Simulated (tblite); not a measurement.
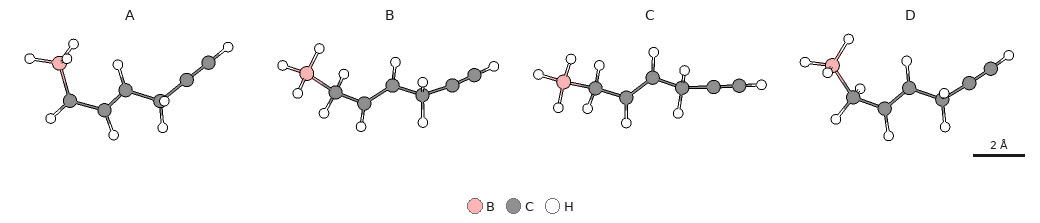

4 geometries from one relaxation of C$_{6}$H$_{10}$B (charge −1), in shuffled order. The picture is a ball-and-stick view, seen face on.

These are results of GFN2-xTB geometry optimisation, gas phase (tblite), not measurements. 

### Order the frames from highest to lowest energy.

A, D, B, C. They are steps 0, 92, 116, 194, at +0.589 eV, +0.265 eV, +0.088 eV relative to the last. The energy falls by 0.589 eV in 194 geometry steps. The atom that moves furthest after the best rigid fit is an H atom (2.25 Å). Largest moves by element: H 2.25 Å, B 1.04 Å, C 1.03 Å. Among the contacts that change: B–C 1.605 → 1.691 Å, C–H 1.080 → 1.050 Å, C–C 1.484 → 1.509 Å, C–H 1.117 → 1.094 Å. Among the angles between lasting bonds that change: C–C–H 106.0° → 110.9°, C–B–H 111.7° → 107.7°, C–C–H 106.0° → 109.7°. Groups turn about C–C by about 105°.

Timing: the GFN2-xTB geometry optimisation behind this (17 atoms in its input) needed 1.6 s of wall time on one thread of Arm Neoverse N1, with a peak memory of 0.18 GiB. The host was shared, so the time is rough.
